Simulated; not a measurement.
# SiH₃O (doublet): inputs that go wrong at distance Si1–O2 = 1.792 Å

1 input is run for SiH₃O (doublet) as typed; the log has to tell whether the result can be used and what must change.

The runs use an electronic-structure code, Gaussian basis; the settings change from run to run.

26 further runs of the same task are left out: 1 for a mislabelled method, 1 for a known fault of the program, 20 that didn't finish, 4 set aside as unsound or not needed.

## (1) The geometry

The geometry derives from a PBE0/def2-TZVP stationary point (not a proven minimum). One bond is set to the value named and the two fragments are kept rigid.

5 atoms, charge 0, spin multiplicity 2.

Atoms are counted from 1 here; the program's logs count them from 0.

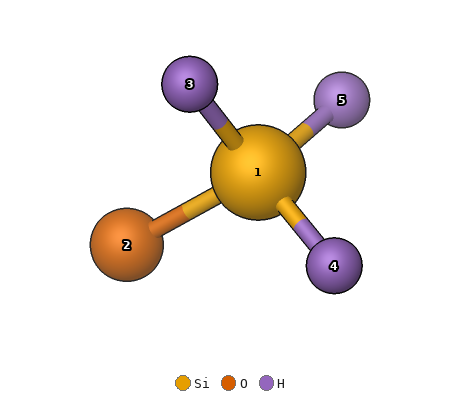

The structure; silicon amber, oxygen orange, hydrogen purple; atoms are numbered from 1 in the order of the file.

## (2) Try 1

Contents of in.yaml:

```yaml
crystal:
  periodic: [false, false, false]
  atoms:
    - {symbol: Si, position_ang: [0.004771, 0.000000, 0.578475]}
    - {symbol: O, position_ang: [-0.023360, 0.000002, -1.213304]}
    - {symbol: H, position_ang: [1.476980, -0.000114, 0.828881]}
    - {symbol: H, position_ang: [-0.619470, 1.217950, 1.155771]}
    - {symbol: H, position_ang: [-0.619658, -1.217854, 1.155771]}
basis:
  gaussian: {orbitals: STO-3G, fitting: {mean_field: def2-universal-jkfit}}
magnetization: {spin_polarized: false, initial_magnetization: 1}
correlation: {method: CCSDT(Q), electrons: all}
```

The run is started by

```bash
$ dft run in.yaml --threads 1 --pin off --events-out ev --progress --plain --max-ram 2393MiB
```

Log:

```text
Error: YAML parse error: error: line 12 column 23: unknown variant `CCSDT(Q)`, expected one of mp2, rpa, ccsd, ccsd_t, bccd, bccd_t, ccsdt, ccsdt_q, ccsdt_q_b, ccsdtq, fci, sc_nevpt2, fic_nevpt4_sd, fic_mrcisd_q, fic_mrcisd_q_relaxed
  --> <input>:12:23
   |
10 |   gaussian: {orbitals: STO-3G, fitting: {mean_field: def2-universal-jkfit}}
11 | magnetization: {spin_polarized: false, initial_magnetization: 1}
12 | correlation: {method: CCSDT(Q), electrons: all}
   |                       ^ unknown variant `CCSDT(Q)`, expected one of mp2, rpa, ccsd, ccsd_t, bccd, bccd_t, ccsdt, ccsdt_q, ccsdt_q_b, ccsdtq, fci, sc_nevpt2, fic_nevpt4_sd, fic_mrcisd_q, fic_mrcisd_q_relaxed
```

Run time: 0.03 s. Hardware: 1 thread of Arm Neoverse V1, shared host.

**Diagnosis.** The run was refused. The method's name isn't one that the program knows. To mend it, name one from the list in the message.

## (3) Summary

| try | level | ended | cause | time |
| --- | --- | --- | --- | --- |
| 1 | 'CCSDT(Q)'/STO-3G | refused | the method's name isn't one that the program knows | 0.03 s |

1 refused.
